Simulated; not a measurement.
**BP (honeycomb multilayer): band gap by G0W0 on PBE**

Aim: the quasiparticle gap of BP (honeycomb multilayer), starting from PBE.

Program: an electronic-structure code. Level of theory: PBE, then G0W0 on it, plane waves, PAW. Results are calculated unless marked as measured.

## (1) Starting point

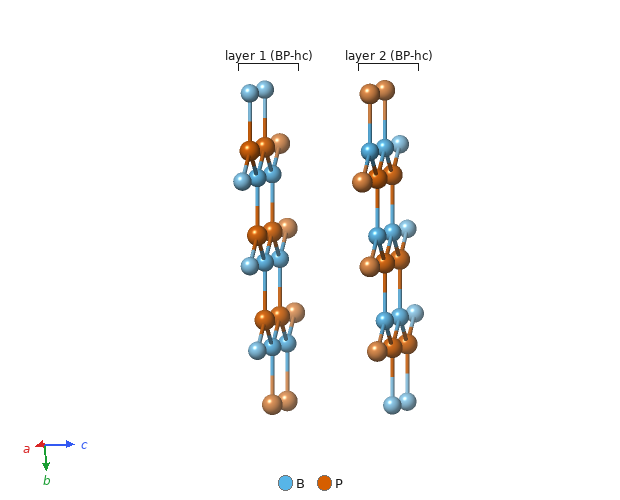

Start, viewed from the side, with the c axis across the page; boron blue, phosphorus orange. 2×3×1 cells are drawn. Some periodic images of atoms are drawn too.

The cell holds 4 atoms: 2 B and 2 P. Cell: a = 3.203 Å, b = 3.203 Å, c = 31.000 Å, α = 90.0°, β = 90.0°, γ = 120.0°. Regions: layer 1 (BP-hc), 2 atoms (1 B and 1 P); layer 2 (BP-hc), 2 atoms (1 B and 1 P). Vacuum lies along c.

The structure was relaxed with PBE-D3(BJ). The runs that relaxed it are not among those shown. The default PAW set here is soft_2. Its files were made with PBE. The Coulomb interaction is cut off across the vacuum.

## (2) The PBE band structure

Levels along a band path and on the mesh show where this functional puts the band edges.

This step: DFT, PBE, plane waves, PAW.

File input.yaml:

```yaml
crystal:
  lattice:
    - [3.2029207231, 0.0, 0.0]
    - [-1.6014603616, 2.7738107125, 0.0]
    - [0.0, 0.0, 31.0]
  atoms:
    - { symbol: B, position: [0.3333333333, 0.6666666667, 0.4371964119] }
    - { symbol: P, position: [0.6666666667, 0.3333333333, 0.4372224637] }
    - { symbol: B, position: [0.6666666667, 0.3333333333, 0.5628035881] }
    - { symbol: P, position: [0.3333333333, 0.6666666667, 0.5627775363] }
  periodic: [true, true, false]
kpoints:
  mp_grid: { grid: [9, 9, 1] }
  band_path:
    path:
      - [0, 0, 0]
      - [0.5, 0, 0]
      - [0.3333333333333, 0.3333333333333, 0]
      - [0, 0, 0]
    npoints: 10
hamiltonian:
  xc: pbe
scf:
  occupations: { method: fermi_dirac, width: 0.02 }
  n_extra_bands: 5
output:
  eigenvalues: true
  write_density: true
  write_potential: true
  elf: true
  volumetric_format: npy
```

Started as:

```
$ dft run input.yaml --threads 4 --pin off --max-ram 17510MiB --backend cpu --events-out ev --progress --plain --runs-dir out
```

Numbers of over 12 decimals in the logs are rounded to 6 here.

Output:

```text
scf.n_extra_bands = 5 over 8 filled bands (N_el = 16.0): the run solves 13 bands
Engine: dft, aarch64-unknown-linux-gnu
Pseudopotentials: kind: paw
Pseudopotential: B, paw, valence charge 3, recommended cutoff 420 eV (normal), B.paw
Pseudopotential: P, paw, valence charge 5, recommended cutoff 420 eV (normal), P.paw
Functional definition: PBE
  parameter kappa = 0.804
  parameter beta = 0.066725
  exchange = pbe_x(kappa = kappa, mu = beta*pi^2/3)
  correlation = pbe_c(beta = beta)
Crystal: 4 atoms, lattice volume = 275.413 Å³
Basis set: ecut = 420 eV, 5455 PW (Γ)
Bands: 13, of which v1, the nominal top of the filled ones, is band 8 counted from 1 (7 counted from 0)
Symmetry: 12 space group operations
Space group: P-3m1 (ITA 164), of the structure as read, at distance tolerance 6.5e-5 Å
k-points: 12 of 81
Non-local potential: B, projectors of the file, l = 0: 2, l = 1: 2, l = 2: 1
Non-local potential: P, projectors of the file, l = 0: 2, l = 1: 2, l = 2: 2
PAW form: soft (Blöchl's): semilocal exchange-correlation on the pseudo side does not see the compensation charge
PAW one-centre angular grid: B, 110 points (default); XC on 64 Gauss nodes
PAW one-centre angular grid: P, 110 points (default); XC on 64 Gauss nodes
Initial density: superposition of atomic densities (neutral atoms: chi_scale 0, normalization atom), corrected by the library's trained network
Initial wavefunctions: pseudopotential atomic-orbital guess
Functional: x = pbe(κ = 0.804, μ = 0.219515), c = pbe(β = 0.066725)
SCF iter   1: F=—  HF=-1823.333377 eV  |F-HF|=—  |Δ(HF+E_count)|=         —  Δρ=1.27e-3  dr2=1.04e-2  ethr=1.77e-3  ⟨swp⟩=11.8  Hψ=1694  notcnv=0
preconditioner: auto → none  [insulator: Δε(μ)=1.114 eV  Ē_g=10.270 eV  σ=0.020 eV  W_gap=1.00  n_scr=16 (ndim 8)  ℏωp=9.0 eV  f_vac=0.723  D(μ)=0.00/eV (n_scr^D=0)  ε∞_Penn≈1.8]
SCF iter   2: F=—  HF=-1823.333487 eV  |F-HF|=—  |Δ(HF+E_count)|=   1.10e-4  Δρ=7.59e-4  dr2=5.75e-3  ethr=6.52e-5  ⟨swp⟩=4.8  Hψ=537  notcnv=0  defer=11
SCF iter   3: F=—  HF=-1823.332470 eV  |F-HF|=—  |Δ(HF+E_count)|=   1.02e-3  Δρ=3.36e-4  dr2=4.16e-4  ethr=3.60e-5  ⟨swp⟩=3.2  Hψ=274  notcnv=0  defer=11
SCF iter   4: F=—  HF=-1823.332648 eV  |F-HF|=—  |Δ(HF+E_count)|=   1.79e-4  Δρ=1.34e-4  dr2=3.32e-5  ethr=2.60e-6  ⟨swp⟩=3.8  Hψ=320  notcnv=0  defer=11
SCF iter   5: F=—  HF=-1823.332717 eV  |F-HF|=—  |Δ(HF+E_count)|=   6.86e-5  Δρ=2.70e-5  dr2=1.21e-6  ethr=2.07e-7  ⟨swp⟩=2.4  Hψ=285  notcnv=0  defer=11
SCF iter   6: F=—  HF=-1823.332723 eV  |F-HF|=—  |Δ(HF+E_count)|=   5.91e-6  Δρ=8.88e-6  dr2=3.29e-7  ethr=7.59e-9  ⟨swp⟩=3.1  Hψ=327  notcnv=0  defer=11
SCF iter   7: F=-1823.332723 eV  HF=-1823.332723 eV  |F-HF|=3.68e-8  |Δ(HF+E_count)|=   1.45e-7  Δρ=2.04e-6  dr2=1.71e-8  ethr=6.25e-10  ⟨swp⟩=11.2  Hψ=835  notcnv=0
SCF 1 converged in 7 iterations: F = -1823.332723 eV  dr2 = 1.71e-8
  greatest PAW one-centre occupation: 0.777 electrons in one spin orbital (limit 2), on the P atom at site 3 (counted from 0), in its partial waves of l = 0
NSCF: frozen V_eff on 31 k-points
WARN: The output density's exchange-correlation potential varies sharply where the density is thin. Do not read a vacuum level from v_tot or v_xc, or from such a field of the output density. On a cell that repeats whose density bears no net charge and no dipole along the vacuum's axis use v_es (v_loc + v_h of the components); under efield.dipole_correction with no amplitude use v_es + v_field, which holds any externa [...]
SCF converged after 7 iterations
Free energy (F): -1823.332723 eV
Harris-Foulkes:  -1823.332723 eV  (|F-HF|=3.68e-8)
Internal energy: -1823.332723 eV  (E = F + TS)
E sigma→0 (E₀):  -1823.332723 eV
Fermi energy:    -4.704630 eV
--- Per-component energies (eV) ---
  E_band       = -178.873855
  E_kinetic    = 237.911362
  E_local      = -14475.783940  (includes V_loc(G=0)·N_el)
  E_nonlocal   = 92.067168
  E_hartree    = 7091.988831
  E_xc         = -186.395624
  E_vxc        = -196.349289  (∫ρ·V_xc dr)
  E_paw        = -1296.234257  (= ΣΔE_a)
  E_vpaw       = -20.688180  (= ΣTr[D̂ρ^β])
  E_aug_tail   = 0.000001  (compensation charges beyond the density's cutoff)
  E_ewald      = 6713.113737
  E_smearing   = -0.000000  (= −TS)
  E_closure    = -0.000000  (closes the sum)
  Σ components = -1823.332723   (vs F -1823.332723, Δ=0.00e0)
--- Band table (eV; the first three rows and the last of 12) ---
  k-point 0: bands = [... 4 lower, -6.8126, -6.8126, -6.7785, -6.7785, -1.4223 (-1.4224°), -0.6655, -0.4985, -0.4985, ... 1 higher]
  k-point 1: bands = [... 4 lower, -7.7257, -7.6769, -7.1609, -7.1235, -1.2367 (-1.2367°), -0.8342 (-0.8342°), -0.7317 (-0.7318°), -0.3972, ... 1 higher]
  k-point 2: bands = [... 4 lower, -8.9579, -8.0560, -7.8500, -7.8078, -1.4968, -1.3724, -0.4527 (-0.4528°), 0.2345, ... 1 higher]
  k-point 11: bands = [... 4 lower, -11.4886, -11.4025, -5.2756, -5.2756, -4.1287, -4.1287, 0.5594, 1.9124, ... 1 higher]
  ° read free of the cell's end (the report's vacuum.weakly_bound_levels)
```

It took 1.9 s on 4 threads of Arm Neoverse V2, shared host; peak memory 0.51 GiB; 6.7 s of CPU time.

Numbers from this step:

| Property | Result |
| --- | --- |
| filled bands | 8 |
| gap | 0.8759 eV |
| valence top at | k = (0.350, 0.300, 0.000) |
| conduction bottom at | k = (0.367, 0.267, 0.000) |
| least direct gap | 0.8881 eV |
| cell height | 31 Å |
| thickness between outer atoms | 3.894 Å |
| ionisation potential (top face) | 5.149 eV |
| electron affinity (top face) | 4.273 eV |

Over mesh and path the gap is 0.876 eV, from k = (0.350, 0.300, 0.000) to k = (0.367, 0.267, 0.000). The least direct gap found is 0.888 eV, at k = (0.367, 0.267, 0.000). On the 9×9×1 mesh alone the same run gives 1.147 eV, so that mesh misses an edge of PBE: 1.147 − 0.876 = +0.271 eV. The program's warnings for this run: xc potential rough in thin density.

Electronic bands along the path, in eV, zero at the top of the highest nominally filled band; v1 is the highest filled band, c1 the lowest empty one:

```tsv
point	v4	v3	v2	v1	c1	c2	c3	c4
Γ	-1.66	-1.66	-1.63	-1.63	3.73	4.48	4.65	4.65
M	-3.67	-3.62	-1.43	-0.69	1.06	1.89	2.79	2.96
K	-6.34	-6.25	-0.13	-0.13	1.02	1.02	5.71	7.06
Γ	-1.66	-1.66	-1.63	-1.63	3.73	4.48	4.65	4.65
```

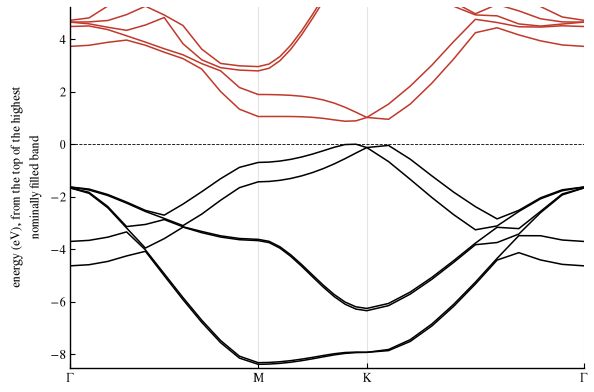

Electronic bands along the path; lines of filled and empty bands in two colours.

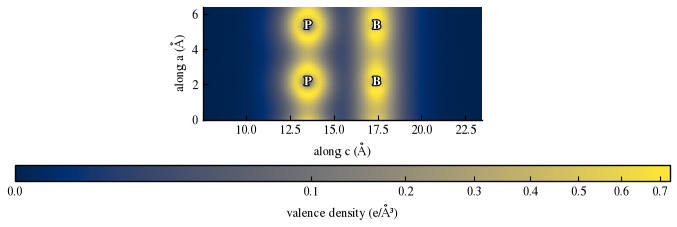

Valence density in the ca plane at fractional y = 0.333, with atoms of P and B within 0.2 Å of it. It is the smooth field of the valence electrons, not physical close to the nuclei. The colour scale is stretched toward low values. The far vacuum is left out of the map.

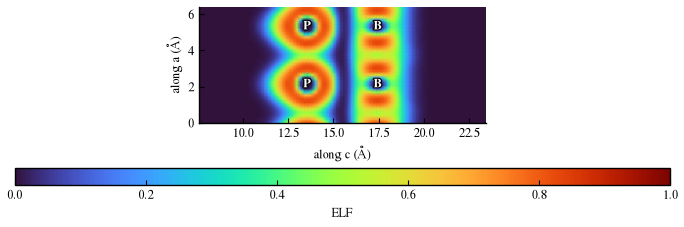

ELF in the ca plane at fractional y = 0.333, with atoms of P and B within 0.2 Å of it. It is the smooth field of the valence electrons, not physical close to the nuclei. The far vacuum is left out of the map.

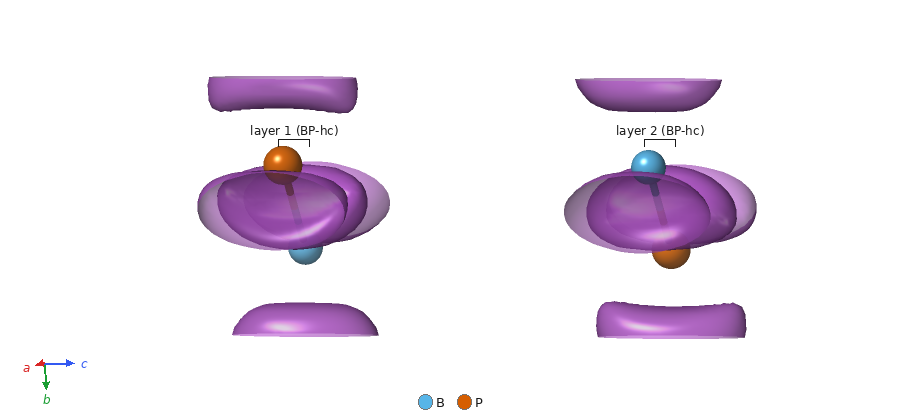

Surface of ELF = 0.85.

## (3) The quasiparticle correction

G0W0 replaces the xc potential by a self-energy built once from the orbitals of the start. Levels are corrected in the window of bands that the input names, at points of the mesh.

This step: G0W0 on PBE, plane waves, PAW.

input.yaml, the sections that differ from step 2:

```yaml
kpoints:
  mp_grid: { grid: [6, 6, 1] }
scf:
  occupations: { method: fixed }
  convergence: { dr2_threshold: 1.0e-10 }
gw:
  n_empty_bands: 327
  ecut_chi: 65.0
  qp_bands: [v2, c2]
  qp_kpoints: band_edges
  screening: { model: contour_deformation }
# crystal, hamiltonian: as in step 2
# output: removed
```

Output:

```text
[...]
Crystal: 4 atoms, lattice volume = 275.413 Å³
Basis set: ecut = 420 eV, 5455 PW (Γ)
Bands: 12, of which v1, the nominal top of the filled ones, is band 8 counted from 1 (7 counted from 0)
[... 1 set-up line as in the run before ...]
[...]
k-points: 7 of 36
[...]
SCF iter   1: F=—  HF=-1823.326083 eV  |F-HF|=—  |Δ(HF+E_count)|=         —  Δρ=1.24e-3  dr2=9.37e-3  ethr=1.77e-3  ⟨swp⟩=8.0  Hψ=688  notcnv=0  defer=11
[...]
SCF iter   8: F=-1823.325831 eV  HF=-1823.325831 eV  |F-HF|=1.13e-9  |Δ(HF+E_count)|=   3.44e-8  Δρ=1.85e-7  dr2=6.58e-11  ethr=1.00e-12  ⟨swp⟩=12.6  Hψ=838  notcnv=0
SCF 1 converged in 8 iterations: F = -1823.325831 eV  dr2 = 6.58e-11
[...]
NSCF: frozen V_eff on 7 k-points
G₀W₀ screening: q 1/7
[... further progress lines ...]
SCF converged after 8 iterations
Free energy (F): -1823.325831 eV
[...]
Internal energy: -1823.325831 eV  (E = F + TS)
E sigma→0 (E₀):  -1823.325831 eV
Fermi energy:    -5.269146 eV
[...]
--- Band table (eV; the first three rows and the last of 7) ---
  k-point 0: bands = [... 4 lower, -6.8072, -6.8072, -6.7732, -6.7732, -1.4191 (-1.4192°), -0.6628, -0.4934, -0.4934]
  k-point 1: bands = [... 4 lower, -8.5628, -8.3933, -7.4914, -7.4515, -1.2181 (-1.2181°), -1.0917 (-1.0916°), -0.7755, -0.1126]
  k-point 2: bands = [... 4 lower, -8.4438, -8.3985, -7.9735, -7.1117, -2.0396, -1.9479, -1.8675, -1.2302]
  k-point 6: bands = [... 4 lower, -11.4833, -11.3973, -5.2691, -5.2691, -4.1230, -4.1230, 0.5666, 1.9162]
  ° read free of the cell's end (the report's vacuum.weakly_bound_levels)
--- G₀W₀: contour deformation, 6 samples at zero and on the imaginary axis and 1 off it, 36 q-points, 327 empty bands' worth ---
  eigenvalues of the whole cell's RPA ε∞ on this k-mesh (on a slab, of 1 + 4πα/V) = 1.1861, 4.8918, 4.8918; static W/v taken at q = 0 is 0.406496
  bands read: the sum over 335 bands ends inside a degenerate multiplet in 1 slot, whose members it reads at an even weight; the widest, k=6: bands 335 to 336 (counted from 1) at 1/2 each
  gw.qp_kpoints: band_edges: 5 of 7 stored k-points solved, in 2 passes; an edge of the gap read off the rows below is read off those points alone
    valence top: of the k-points left out ik 2 came nearest to being solved in a further pass, in band 8 (counted from 1, as in the quasiparticle table): it holds the edge there only if its correction is more favourable than any solved in that band by at least 1.843 eV; those differ by 0.069 eV
    conduction bottom: of the k-points left out ik 2 came nearest to being solved in a further pass, in band 10 (counted from 1, as in the quasiparticle table): it holds the edge there only if its correction is more favourable than any solved in that band by at least 1.833 eV; those differ by 0.635 eV
    ik  band        ε_KS         Σx   Σc(E_QP)       V_xc       Z   E_QP_lin       E_QP  E_QP is
     0     7     -6.7732   -17.7991     2.3555   -15.1861  0.6736    -7.0363    -7.0307  root
     0     8     -6.7732   -17.7991     2.3555   -15.1861  0.6736    -7.0363    -7.0307  root
     0     9     -1.4191    -2.4150    -2.9080    -5.3521  0.7465    -1.3901    -1.3901  root
     0    10     -0.6628    -1.2559    -2.1058    -3.3482  0.7607    -0.6762    -0.6762  root
     1     7     -7.4914   -17.7553     2.5724   -14.8975  0.6619    -7.7847    -7.7767  root
     1     8     -7.4515   -17.7846     2.5567   -14.9458  0.6635    -7.7413    -7.7337  root
     1     9     -1.2181    -6.7142    -4.3393   -11.6253  0.6798    -0.6100    -0.6463  root
     1    10     -1.0917    -7.3435    -4.5443   -12.5090  0.6698    -0.4217    -0.4705  root
     3     7     -6.5744   -13.5510     1.5598   -11.7045  0.6330    -6.8819    -6.8611  root
     3     8     -5.8366   -13.9358     1.1963   -12.4693  0.6651    -6.1128    -6.1067  root
     3     9     -4.0872    -6.9331    -3.2796   -10.5186  0.6880    -3.7739    -3.7813  root
     3    10     -3.2493    -7.4510    -3.6462   -11.4270  0.6283    -2.9042    -2.9195  root
     5     7     -6.7744   -13.3644     1.6207   -11.4739  0.6109    -7.0662    -7.0443  root
     5     8     -5.9857   -13.6614     1.1314   -12.2623  0.6633    -6.2594    -6.2533  root
     5     9     -3.4667    -7.3886    -3.4737   -11.2136  0.6744    -3.1039    -3.1155  root
     5    10     -2.7314    -7.7292    -3.9205   -11.9975  0.6275    -2.3478    -2.3836  root
     6     7     -5.2691   -13.1059     0.5248   -12.3679  0.6750    -5.4856    -5.4823  root
     6     8     -5.2691   -13.1059     0.5248   -12.3679  0.6750    -5.4856    -5.4823  root
     6     9     -4.1230    -8.1792    -2.9884   -11.4959  0.6764    -3.7860    -3.7947  root
     6    10     -4.1230    -8.1792    -2.9884   -11.4959  0.6764    -3.7860    -3.7947  root
```

It took 41 s on 4 threads; peak memory 1.7 GiB; 2.6 min of CPU time.

Numbers from this step:

| Quantity | Value |
| --- | --- |
| bands summed | 335 |
| plane waves in the screening matrix | 329 |
| q-points in the mesh | 36 |
| G0W0 gap over the corrected points | 1.688 eV |
| k of the valence top | 0.3333, 0.3333, 0 |
| k of the conduction bottom | 0.3333, 0.3333, 0 |
| starting gap on the mesh | 1.146 eV |
| Z at the valence top | 0.6750 |
| Z at the conduction bottom | 0.6764 |
| least direct G0W0 gap over the corrected points | 1.688 eV |

Over 5 of 7 irreducible mesh points the G0W0 gap is 1.688 eV, direct, at k = (0.333, 0.333, 0.000). The PBE gap of this run on the mesh is 1.146 eV. The two states that bound the G0W0 gap lie that far apart at the start, so the correction of the gap is 1.688 − 1.146 = +0.542 eV. The start of this run differs from the step before in mesh (9×9×1 and 6×6×1).

Labels follow the order of the start: v1 is the top filled band, c1 the lowest empty one; levels that stay degenerate share a row, the window can cut a multiplet, doubted levels are not marked in this list, bands outside the window were not corrected, and the list may be a part of the corrected levels. Levels before and after the correction, in eV, zero at the valence-band top of each column:

```tsv
	conduction bottom	valence top
Kohn-Sham	1.15	0.00
G0W0	1.69	0.00
```

```tsv
	level	occupation	energy (eV)
Kohn-Sham	(0.333 0.333 0) v2-v1	2	0.000
Kohn-Sham	(0.333 0.333 0) c1-c2	0	1.146
G0W0	(0.333 0.333 0) v2-v1	2	0.000
G0W0	(0.333 0.333 0) c1-c2	0	1.688
```

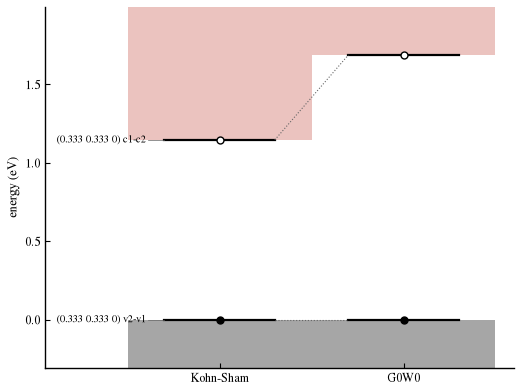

Levels before and after the correction. Shaded: valence and conduction bands. Filled marks are occupied levels, open marks empty ones.

The parts of the quasiparticle energy for the two states that bound the G0W0 gap, in eV on the run's own scale (QP = start + Σx + Σc − Vxc, with Σc at the quasiparticle energy):

```tsv
edge	k	band	start	Σx	Σc	Vxc	Z	QP
valence top	(0.333, 0.333, 0.000)	7	−5.269	−13.106	0.525	−12.368	0.675	−5.482
conduction bottom	(0.333, 0.333, 0.000)	9	−4.123	−8.179	−2.988	−11.496	0.676	−3.795
```

## (4) Side by side

Each gap is the least one over the points named; times are wall times on shared hosts, not benchmarks. A G0W0 time includes the run's own self-consistent start. Rows marked * are further runs, not shown as steps, whose inputs differ from the G0W0 step on the same start in the columns given; solver thresholds can differ too.

```tsv
level	mesh	files, cutoff	bands summed, screening	points	gap (eV)	valence top	conduction bottom	least direct gap (eV)	time
PBE	9×9×1	soft_2 PAW, 420 eV	-	mesh and path	0.876	(0.350, 0.300, 0.000)	(0.367, 0.267, 0.000)	0.888	1.9 s
G0W0@PBE*	6×6×1	soft_2 PAW, 420 eV	143, 36 eV	5 of 7 irreducible mesh points	1.684	(0.333, 0.333, 0.000)	(0.000, -0.500, 0.000)	1.713	9.7 s
G0W0@PBE	6×6×1	soft_2 PAW, 420 eV	335, 65 eV	5 of 7 irreducible mesh points	1.688	(0.333, 0.333, 0.000)	(0.333, 0.333, 0.000)	1.688	41 s
```

## (5) What came out

```yaml
pbe_gap_over_mesh_and_path: 0.876 eV, from k = (0.350, 0.300, 0.000) to k = (0.367, 0.267, 0.000)
g0w0_pbe_gap_over_5_of_7_irreducible_mesh_points: 1.688 eV, direct, at k = (0.333, 0.333, 0.000)
gw_settings: 6×6×1 mesh, 327 empty bands, screening to 65 eV
known_limits: finite bands, screening cutoff and k mesh; no spin-orbit coupling in G0W0; screening cutoff under 40 eV in some runs
```

Over 5 of 7 irreducible mesh points the G0W0 gap is 1.688 eV, direct, at k = (0.333, 0.333, 0.000). The PBE gap of this run on the mesh is 1.146 eV. The two states that bound the G0W0 gap lie that far apart at the start, so the correction of the gap is 1.688 − 1.146 = +0.542 eV. The valence state moves by −5.482 − (−5.269) = −0.213 eV and the conduction state by −3.795 − (−4.123) = +0.328 eV, on the run's own scale; how far single levels stand from their limit in bands is not shown. Over mesh and path, PBE puts the valence top at k = (0.350, 0.300, 0.000) and conduction bottom at k = (0.367, 0.267, 0.000), where no G0W0 correction was computed. The G0W0 gap over the whole zone is therefore not known from this run; at its settings it can only be equal to or under the 1.688 eV found, and no correction is carried over from another point. For the start itself the gap is 0.876 eV over mesh and path and 1.146 eV on the mesh of the G0W0 run, in runs that differ in mesh (9×9×1 and 6×6×1). From 143 bands and 36 eV to 335 bands and 65 eV the gap moves by 1.688 − 1.684 = +0.004 eV; bands and screening cutoff rise together, so their parts are not told apart. The states that bound the gap change along the series, so no limit is drawn and it is not known. The G0W0 runs are scalar-relativistic. No pair of G0W0 runs that differ in the mesh alone is shown (6×6×1 is a supercell whose nearest images lie 19 Å apart), so the error from the mesh is not known here. G0W0 is shown with one set of atomic data (soft_2 PAW), so the error from the files is not known here. A screening cutoff under 40 eV is crude: G0W0@PBE with 143 bands at 36 eV.

[Paths, hosts, dates, memory and timing lines, banners, echoed tables and standing remarks are left out of the program output.]

[Logs are printed without paths, hosts, clocks, repeated set-up lines and the standing remarks that a program may print on its own settings, such as how far it seeks lower states.]

[Runs of the session that timed out or met a known fault of the program may be left out.]

[Cells called generated may have been cut or substituted from an entry of the Crystallography Open Database or the Materials Project.]

[Hosts, paths, dates, database ids (printed as entryN), source tags and the programs' standing remarks are cut or masked in the printed files.]
